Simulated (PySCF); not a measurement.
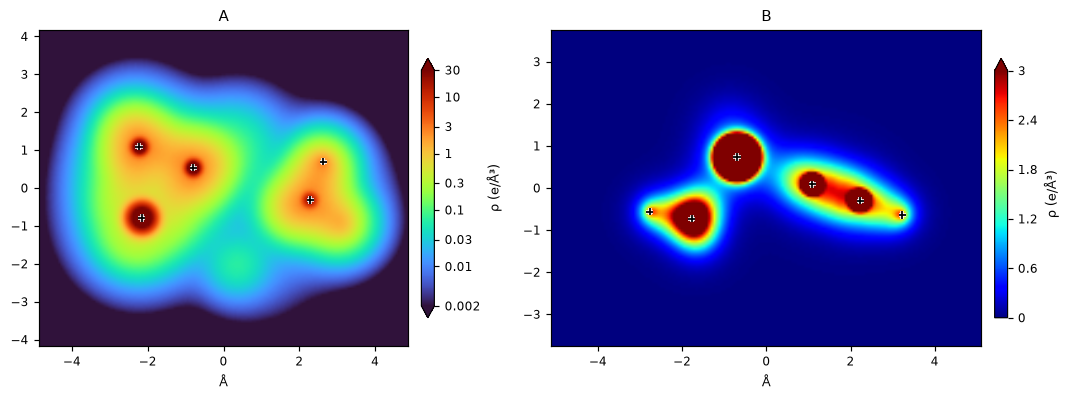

The electron density of 2 systems, each on a plane through atoms (crosses mark nuclei in the plane).

Theory: PySCF, CAM-B3LYP/def2-SVPD, SCF density, gas phase.

System 1: C₄H₆GeN₂O, the plane of atoms Ge3, N4 and H12. Geometry: GFN2-xTB.

| atom | x (Å) | y (Å) | z (Å) |
| --- | --- | --- | --- |
| C | -1.9939 | 2.0651 | -0.2849 |
| C | -1.5425 | 1.0466 | 0.1666 |
| Ge | -0.7261 | -0.5289 | 0.8629 |
| N | -1.0005 | -1.8365 | -0.3696 |
| O | 1.0265 | -0.3628 | 1.0046 |
| C | 1.9118 | -0.1602 | -0.0680 |
| C | 1.8893 | 1.2052 | -0.5510 |
| N | 1.8451 | 2.2870 | -0.9168 |
| H | -2.4016 | 2.9528 | -0.6784 |
| H | -1.0251 | -0.7767 | 2.3137 |
| H | -1.9357 | -1.9260 | -0.7380 |
| H | -0.6510 | -2.7574 | -0.1409 |
| H | 2.9240 | -0.3879 | 0.2937 |
| H | 1.6791 | -0.8209 | -0.9159 |

System 2: C₅H₁₂SSi (SMILES CC(C)S[C@H]1C[SiH2]1), the plane of atoms C5, Si7 and C6. Geometry: GFN2-xTB.

```xyz
19

C    -1.1019    0.9372   -1.4572
C    -1.3028   -0.4919   -0.9846
C    -2.1439   -0.5673    0.2786
S     0.3014   -1.3703   -0.7763
C     1.0490   -0.5371    0.6321
C     2.5689   -0.6899    0.7349
Si    2.0202    1.0830    0.4476
H    -0.6454    1.5359   -0.6703
H    -0.4584    0.9623   -2.3335
H    -2.0619    1.3815   -1.7146
H    -1.7747   -1.0798   -1.7769
H    -1.7018    0.0362    1.0689
H    -2.2221   -1.5956    0.6246
H    -3.1454   -0.1902    0.0786
H     0.5040   -0.7626    1.5413
H     3.0286   -1.2314   -0.0801
H     2.9411   -1.0254    1.6933
H     1.9605    1.9826    1.5850
H     2.1747    1.6320   -0.8839
```

**Which map belongs to which system?**

Panel A is system 2, C₅H₁₂SSi: the plane holds C, Si and H. C–C (1.53 Å): the density is about 1.6 e/Å³ at the midpoint. Panel B is system 1, C₄H₆GeN₂O: the plane holds C, Ge, N and H. C–C (1.20 Å): the density is about 2.8 e/Å³ at the midpoint.

Run times: of two timed runs behind this (TDDFT CAM-B3LYP/def2-SVPD; inputs of 14 to 19 atoms), the shorter needed 2.2 min of wall time and the longer 2.3 min, on one thread of Arm Neoverse N1. The hosts were shared with other jobs.
